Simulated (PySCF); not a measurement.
## Frequency calculation, with input and output: AlN$_{2}$

- system: AlN$_{2}$, multiplicity 2
- method: UKS-based PBE0, Al def2-TZVP, N def2-TZVP; non-relativistic Hamiltonian; density fitting (PySCF 2.14.0)

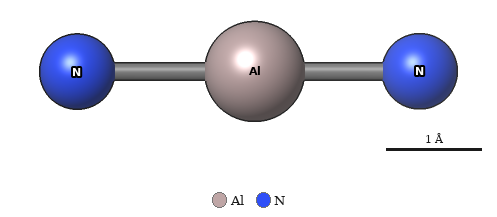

The structure (ball-and-stick view, seen on its broad side). Sticks mark near contacts. Bond lengths as drawn: Al–N 1.74 to 1.87 Å.

**Input file**
```python
from pyscf import gto, scf, dft
mol = gto.M(atom='''
Al     0.032867    -0.000000    -0.000001
N      1.772346    -0.000000    -0.000031
N     -1.835642     0.000000     0.000033''',
    basis={'Al': 'def2-TZVP', 'N': 'def2-TZVP'},
    charge=0, spin=1)
mf = dft.UKS(mol, xc='PBE0')
mf.grids.atom_grid = (75, 302)
aux = {'Al': 'def2-universal-JKFIT', 'N': 'def2-universal-JKFIT'}
mf = mf.density_fit(auxbasis=aux)
mf.conv_tol = 1e-09
mf.diis_space = 10
mf.max_cycle = 60
mf.verbose = 4
mf.kernel()
```

The script is an equivalent of the set-up of the self-consistent field. The run itself was carried out by a driver, which started from the orbitals of the step before it where there was one and computed the further properties.

Launched with:
```bash
OMP_NUM_THREADS=4 python axn.py task.json out
```

**Output**
```
init E= -351.497025463816
  alpha nocc = 14  HOMO = -0.253721984189756  LUMO = -0.156348565799668
  beta  nocc = 13  HOMO = -0.255663042024484  LUMO = -0.156900129262384
  HOMO = -0.25372198419  LUMO = -0.156900129262  gap/eV = 2.63466
cycle= 1 E= -351.497025463802  delta_E= 1.35e-11  |g|= 7.99e-06  |ddm|= 1.07e-05
  alpha nocc = 14  HOMO = -0.25372215755527  LUMO = -0.156345051134202
  beta  nocc = 13  HOMO = -0.255662931824265  LUMO = -0.15689646600202
  HOMO = -0.253722157555  LUMO = -0.156896466002  gap/eV = 2.63476
Extra cycle  E= -351.497025463764  delta_E= 3.85e-11  |g|= 1.18e-05  |ddm|= 1.47e-05
converged SCF energy = -351.497025463764  <S^2> = 1.7518663  2S+1 = 2.8297465
```

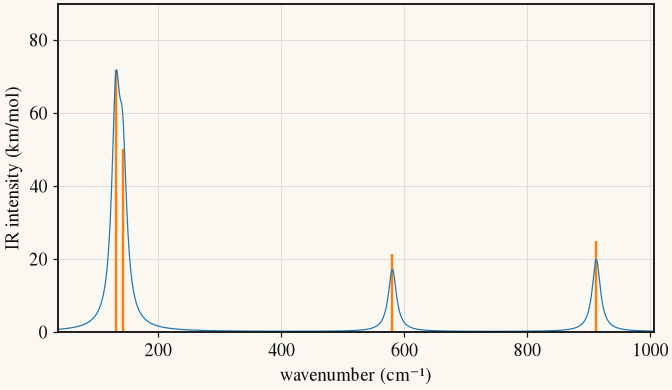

Harmonic infrared spectrum, unscaled: sticks (degenerate modes added up, dark ones marked on the axis) with a Lorentzian envelope of 16 cm⁻¹ full width, scaled to the tallest stick. 4 modes from 132 to 913 cm⁻¹, none imaginary. The strongest line is at 132 cm⁻¹ (72 km/mol). All modes, in cm⁻¹ (km/mol): 132 (72), 143 (50), 581 (21), 913 (25). The two bends of a linear molecule should be equal; they aren't, because the electronic state found breaks the axial symmetry.

**Results in brief**

```csv
quantity,value
outcome,converged
total energy,−351.497025 hartree
⟨S²⟩,1.752
zero-point energy,0.004028 hartree
dipole moment,2.46 D
"wavenumbers, lowest and highest",132 and 913 cm⁻¹
hardware,"4 threads of Arm Neoverse V2, 112 GiB of memory available, shared host"
wall time,17 s (CPU time 54 s)
peak memory,0.95 GiB
```

Checks after the run noted: the SCF density has lower symmetry than the nuclear frame; spin contamination. ⟨S²⟩ is 1.75 against 0.75 for a pure state: the solution is spin-contaminated.
